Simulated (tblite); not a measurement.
**CH6AlNOSi (SMILES [SiH3]O[CH]1[NH][AlH]1), step by step**

Aim: energy and gradient (IPEA1-xTB), then energy and gradient (IPEA1-xTB), then energy and gradient (IPEA1-xTB) of CH6AlNOSi. The setting varied is the electronic temperature. Input form: a Python script.

The calculation is run with tblite 0.8.0.

3 further runs of the same task are left out: 3 set aside as unsound or not needed.

### 1 The structure to begin with

The species is CH6AlNOSi (11 atoms), meant as a singlet with charge 0. SMILES: `[SiH3]O[CH]1[NH][AlH]1`. Geometry: a GFN2-xTB relaxation, a rough one for these elements and not checked as a minimum. This is one conformer, not always the lowest.

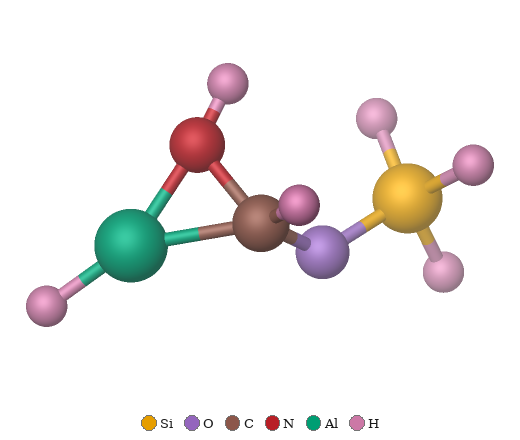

The structure, seen from a chosen angle (silicon amber, oxygen purple, carbon brown, nitrogen red, aluminium teal, hydrogen pink).

### 2 Energy and forces at IPEA1-xTB (electronic temperature 50 K) (run 1)

calc.py reads:

```python
import json
import numpy as np
from tblite.interface import Calculator

symbols = ["Si", "O", "C", "N", "Al", "H", "H", "H", "H", "H", "H"]
numbers = np.array([14, 8, 6, 7, 13, 1, 1, 1, 1, 1, 1])
positions = np.array([  # bohr
    [-1.398681, -2.203515, 2.443416],
    [-1.162843, -1.129981, -0.411658],
    [-0.619018, 1.287659, -1.280705],
    [2.078755, 2.162470, -0.634872],
    [1.991053, 1.506716, -3.877359],
    [-2.161903, -4.788812, 1.900044],
    [-3.280243, -0.769100, 3.893365],
    [1.004881, -2.066718, 3.818853],
    [-2.061729, 2.607501, -0.588612],
    [2.466338, 2.424367, 1.223163],
    [3.143389, 0.969392, -6.485616],
])

calc = Calculator("IPEA1-xTB", numbers, positions, charge=0, uhf=0)
calc.set("temperature", 50 * 3.166811563e-6)
sp = calc.singlepoint()

print(f"Energy: {sp.get('energy') * 2625.4996:.8f} kJ/mol")
eps = np.atleast_2d(sp.get("orbital-energies")) * 27.211386
occ = np.atleast_2d(sp.get("orbital-occupations"))
filled = occ.sum(axis=0) if eps.shape[0] == 1 else occ[0]
homo = np.nonzero(filled > 0.5)[0].max()
print(f"HOMO {eps[0, homo]:.4f} eV")
if homo + 1 < eps.shape[1]:
    print(f"LUMO {eps[0, homo + 1]:.4f} eV, gap {eps[0, homo + 1] - eps[0, homo]:.4f} eV")
mu = sp.get("dipole") * 2.541746
print(f"Dipole moment: {np.linalg.norm(mu):.4f} D, components " + " ".join(f"{c:.4f}" for c in mu))
q = sp.get("charges")
g = sp.get("gradient")
print("atom     charge      dE/dx        dE/dy        dE/dz   (Eh/bohr)")
for i, s in enumerate(symbols):
    print(f"{s:<2}{i + 1:<3} {q[i]:9.4f} {g[i, 0]:12.7f} {g[i, 1]:12.7f} {g[i, 2]:12.7f}")
print(f"gradient norm {np.linalg.norm(g):.6f} Eh/bohr")
out = {k: np.asarray(sp.get(k)).tolist() for k in ("energy", "gradient", "charges", "dipole", "orbital-energies", "orbital-occupations")}
out.update(symbols=symbols, positions=(positions * 0.529177210903).tolist())
json.dump(out, open("results.json", "w"))
```

Run with:

```
python calc.py
```

What it wrote:

```text
------------------------------------------------------------
  cycle        total energy    energy error   density error
------------------------------------------------------------
      1     -17.15153802990  -1.7303839E+01   5.2195275E-01
      2     -17.42618057871  -2.7464255E-01   2.9189614E-01
      3     -17.43423745188  -8.0568732E-03   2.0133396E-01
      4     -17.52560956054  -9.1372109E-02   8.2251562E-02
      5     -17.56473210952  -3.9122549E-02   1.1870276E-02
      6     -17.56532568170  -5.9357218E-04   5.3470599E-03
      7     -17.56545197262  -1.2629092E-04   1.7911496E-03
      8     -17.56546494874  -1.2976120E-05   6.2621811E-04
      9     -17.56546632096  -1.3722204E-06   1.5560100E-04
     10     -17.56546634545  -2.4495304E-08   5.3232171E-05
     11     -17.56546636308  -1.7621204E-08   5.8132611E-06
------------------------------------------------------------

 total:                                   0.009 sec
Energy: -46118.12491007 kJ/mol
HOMO -10.2592 eV
LUMO -7.0441 eV, gap 3.2151 eV
Dipole moment: 3.5022 D, components 1.5258 1.8692 -2.5384
atom     charge      dE/dx        dE/dy        dE/dz   (Eh/bohr)
Si1      0.1828    0.0015430    0.0053625    0.0069698
O 2     -0.2332   -0.0022055    0.0114918   -0.0375925
C 3      0.0591   -0.0073476   -0.0254787    0.0371179
N 4     -0.3652   -0.0044742    0.0068569    0.0009196
Al5      0.3372    0.0145640    0.0069772    0.0232307
H 6     -0.0511   -0.0026693   -0.0075521   -0.0073236
H 7     -0.0584   -0.0092940    0.0088548    0.0057030
H 8     -0.0601    0.0124232    0.0021587    0.0053416
H 9      0.0451   -0.0045036   -0.0010084   -0.0046019
H 10     0.1671    0.0036366   -0.0016392   -0.0103644
H 11    -0.0233   -0.0016727   -0.0060234   -0.0194001
gradient norm 0.075253 Eh/bohr
```

Run time: 0.18 s. Hardware: 1 thread of Intel Xeon Platinum 8375C at 2.90GHz (Ice Lake), shared host.

### 3 Energy and gradient at IPEA1-xTB (run 2)

run.py reads:

```python
import json
import numpy as np
from tblite.interface import Calculator

symbols = ["Si", "O", "C", "N", "Al", "H", "H", "H", "H", "H", "H"]
numbers = np.array([14, 8, 6, 7, 13, 1, 1, 1, 1, 1, 1])
positions = np.array([  # bohr
    [-1.398681, -2.203515, 2.443416],
    [-1.162843, -1.129981, -0.411658],
    [-0.619018, 1.287659, -1.280705],
    [2.078755, 2.162470, -0.634872],
    [1.991053, 1.506716, -3.877359],
    [-2.161903, -4.788812, 1.900044],
    [-3.280243, -0.769100, 3.893365],
    [1.004881, -2.066718, 3.818853],
    [-2.061729, 2.607501, -0.588612],
    [2.466338, 2.424367, 1.223163],
    [3.143389, 0.969392, -6.485616],
])

calc = Calculator("IPEA1-xTB", numbers, positions, charge=0, uhf=0)
calc.set("temperature", 300 * 3.166811563e-6)
wfn = calc.singlepoint()

print(f"E(total): {wfn.get('energy') * 2625.4996:.8f} kJ/mol")
eps = np.atleast_2d(wfn.get("orbital-energies")) * 27.211386
occ = np.atleast_2d(wfn.get("orbital-occupations"))
filled = occ.sum(axis=0) if eps.shape[0] == 1 else occ[0]
homo = np.nonzero(filled > 0.5)[0].max()
print(f"HOMO {eps[0, homo]:.4f} eV")
if homo + 1 < eps.shape[1]:
    print(f"LUMO {eps[0, homo + 1]:.4f} eV, gap {eps[0, homo + 1] - eps[0, homo]:.4f} eV")
mu = wfn.get("dipole") * 2.541746
print(f"|mu|: {np.linalg.norm(mu):.4f} D, components " + " ".join(f"{c:.4f}" for c in mu))
q = wfn.get("charges")
g = wfn.get("gradient")
print("atom     charge      dE/dx        dE/dy        dE/dz   (Eh/bohr)")
for i, s in enumerate(symbols):
    print(f"{s:<2}{i + 1:<3} {q[i]:9.4f} {g[i, 0]:12.7f} {g[i, 1]:12.7f} {g[i, 2]:12.7f}")
print(f"gradient norm {np.linalg.norm(g):.6f} Eh/bohr")
out = {k: np.asarray(wfn.get(k)).tolist() for k in ("energy", "gradient", "charges", "dipole", "orbital-energies", "orbital-occupations")}
out.update(symbols=symbols, positions=(positions * 0.529177210903).tolist())
json.dump(out, open("results.json", "w"))
```

Run with:

```
python run.py
```

What it wrote:

```text
------------------------------------------------------------
  cycle        total energy    energy error   density error
------------------------------------------------------------
      1     -17.15153802990  -1.7303839E+01   5.2195275E-01
      2     -17.42618057871  -2.7464255E-01   2.9189614E-01
      3     -17.43423745188  -8.0568732E-03   2.0133396E-01
      4     -17.52560956054  -9.1372109E-02   8.2251562E-02
      5     -17.56473210952  -3.9122549E-02   1.1870276E-02
      6     -17.56532568170  -5.9357218E-04   5.3470599E-03
      7     -17.56545197262  -1.2629092E-04   1.7911496E-03
      8     -17.56546494874  -1.2976120E-05   6.2621811E-04
      9     -17.56546632096  -1.3722204E-06   1.5560100E-04
     10     -17.56546634545  -2.4495304E-08   5.3232171E-05
     11     -17.56546636308  -1.7621204E-08   5.8132611E-06
------------------------------------------------------------

 total:                                   0.009 sec
E(total): -46118.12491007 kJ/mol
HOMO -10.2592 eV
LUMO -7.0441 eV, gap 3.2151 eV
|mu|: 3.5022 D, components 1.5258 1.8692 -2.5384
atom     charge      dE/dx        dE/dy        dE/dz   (Eh/bohr)
Si1      0.1828    0.0015430    0.0053625    0.0069698
O 2     -0.2332   -0.0022055    0.0114918   -0.0375925
C 3      0.0591   -0.0073476   -0.0254787    0.0371179
N 4     -0.3652   -0.0044742    0.0068569    0.0009196
Al5      0.3372    0.0145640    0.0069772    0.0232307
H 6     -0.0511   -0.0026693   -0.0075521   -0.0073236
H 7     -0.0584   -0.0092940    0.0088548    0.0057030
H 8     -0.0601    0.0124232    0.0021587    0.0053416
H 9      0.0451   -0.0045036   -0.0010084   -0.0046019
H 10     0.1671    0.0036366   -0.0016392   -0.0103644
H 11    -0.0233   -0.0016727   -0.0060234   -0.0194001
gradient norm 0.075253 Eh/bohr
```

Run time: 0.16 s. Hardware: 1 thread of Intel Xeon Platinum 8375C at 2.90GHz (Ice Lake), shared host.

### 4 Energy and gradient at IPEA1-xTB (electronic temperature 1000 K) (run 3)

xtb_job.py reads:

```python
import json
import numpy as np
from tblite.interface import Calculator

symbols = ["Si", "O", "C", "N", "Al", "H", "H", "H", "H", "H", "H"]
numbers = np.array([14, 8, 6, 7, 13, 1, 1, 1, 1, 1, 1])
positions = np.array([  # bohr
    [-1.398681, -2.203515, 2.443416],
    [-1.162843, -1.129981, -0.411658],
    [-0.619018, 1.287659, -1.280705],
    [2.078755, 2.162470, -0.634872],
    [1.991053, 1.506716, -3.877359],
    [-2.161903, -4.788812, 1.900044],
    [-3.280243, -0.769100, 3.893365],
    [1.004881, -2.066718, 3.818853],
    [-2.061729, 2.607501, -0.588612],
    [2.466338, 2.424367, 1.223163],
    [3.143389, 0.969392, -6.485616],
])

tb = Calculator("IPEA1-xTB", numbers, positions, charge=0, uhf=0)
tb.set("temperature", 1000 * 3.166811563e-6)
sp = tb.singlepoint()

print(f"Energy: {sp.get('energy') * 2625.4996:.8f} kJ/mol")
eps = np.atleast_2d(sp.get("orbital-energies")) * 27.211386
occ = np.atleast_2d(sp.get("orbital-occupations"))
filled = occ.sum(axis=0) if eps.shape[0] == 1 else occ[0]
homo = np.nonzero(filled > 0.5)[0].max()
print("  MO   occupation   energy/eV")
for i in range(max(0, homo - 4), min(eps.shape[1], homo + 5)):
    print(f"{i + 1:4d} {filled[i]:10.4f} {eps[0, i]:12.4f}")
mu = sp.get("dipole") * 2.541746
print(f"Dipole moment: {np.linalg.norm(mu):.4f} D, components " + " ".join(f"{c:.4f}" for c in mu))
q = sp.get("charges")
g = sp.get("gradient")
print("atom     charge      dE/dx        dE/dy        dE/dz   (Eh/bohr)")
for i, s in enumerate(symbols):
    print(f"{s:<2}{i + 1:<3} {q[i]:9.4f} {g[i, 0]:12.7f} {g[i, 1]:12.7f} {g[i, 2]:12.7f}")
print(f"gradient norm {np.linalg.norm(g):.6f} Eh/bohr")
out = {k: np.asarray(sp.get(k)).tolist() for k in ("energy", "gradient", "charges", "dipole", "orbital-energies", "orbital-occupations")}
out.update(symbols=symbols, positions=(positions * 0.529177210903).tolist())
json.dump(out, open("results.json", "w"))
```

Run with:

```
python xtb_job.py
```

What it wrote:

```text
------------------------------------------------------------
  cycle        total energy    energy error   density error
------------------------------------------------------------
      1     -17.15153802830  -1.7303839E+01   5.2195275E-01
      2     -17.42618039001  -2.7464236E-01   2.9189616E-01
      3     -17.43423732342  -8.0569334E-03   2.0133405E-01
      4     -17.52560957700  -9.1372254E-02   8.2251550E-02
      5     -17.56473210892  -3.9122532E-02   1.1870285E-02
      6     -17.56532568157  -5.9357265E-04   5.3470673E-03
      7     -17.56545197263  -1.2629106E-04   1.7911578E-03
      8     -17.56546494880  -1.2976173E-05   6.2622301E-04
      9     -17.56546632106  -1.3722541E-06   1.5560190E-04
     10     -17.56546634555  -2.4497055E-08   5.3232092E-05
     11     -17.56546636318  -1.7621129E-08   5.8132869E-06
------------------------------------------------------------

 total:                                   0.008 sec
Energy: -46118.12491033 kJ/mol
  MO   occupation   energy/eV
  10     2.0000     -12.7670
  11     2.0000     -12.4834
  12     2.0000     -12.1857
  13     2.0000     -11.0583
  14     2.0000     -10.2592
  15     0.0000      -7.0441
  16     0.0000      -5.6408
  17     0.0000      -4.7459
  18     0.0000      -4.1679
Dipole moment: 3.5022 D, components 1.5258 1.8692 -2.5384
atom     charge      dE/dx        dE/dy        dE/dz   (Eh/bohr)
Si1      0.1828    0.0015430    0.0053625    0.0069698
O 2     -0.2332   -0.0022055    0.0114918   -0.0375925
C 3      0.0591   -0.0073476   -0.0254787    0.0371179
N 4     -0.3652   -0.0044742    0.0068569    0.0009196
Al5      0.3372    0.0145640    0.0069772    0.0232307
H 6     -0.0511   -0.0026693   -0.0075521   -0.0073236
H 7     -0.0584   -0.0092940    0.0088548    0.0057030
H 8     -0.0601    0.0124232    0.0021587    0.0053416
H 9      0.0451   -0.0045036   -0.0010084   -0.0046019
H 10     0.1671    0.0036366   -0.0016392   -0.0103644
H 11    -0.0233   -0.0016727   -0.0060234   -0.0194001
gradient norm 0.075253 Eh/bohr
```

Wall time 0.16 s (1 thread of Intel Xeon Platinum 8375C at 2.90GHz (Ice Lake), shared host).

### 5 Outcome

| quantity | value |
| --- | --- |
| run 1, IPEA1-xTB: total energy | -17.56547 Eh |
| run 1, IPEA1-xTB: dipole moment | 3.50 D |
| run 1, IPEA1-xTB: HOMO energy | -10.26 eV |
| run 1, IPEA1-xTB: LUMO energy | -7.04 eV |
| run 1, IPEA1-xTB: HOMO–LUMO gap | 3.22 eV |
| run 1, IPEA1-xTB: largest force on an atom | 2.346 eV/Å |

The largest force (run 1, IPEA1-xTB) is 2.35 eV/Å: the shape isn't a stationary point for this species at this level. The largest force (run 3, IPEA1-xTB) is 2.35 eV/Å: the shape isn't a stationary point for this species at this level. The largest force (run 2, IPEA1-xTB) is 2.35 eV/Å: the shape isn't a stationary point for this species at this level. Mulliken charges (run 2, IPEA1-xTB) run from -0.37 on N4 to +0.34 on Al5.
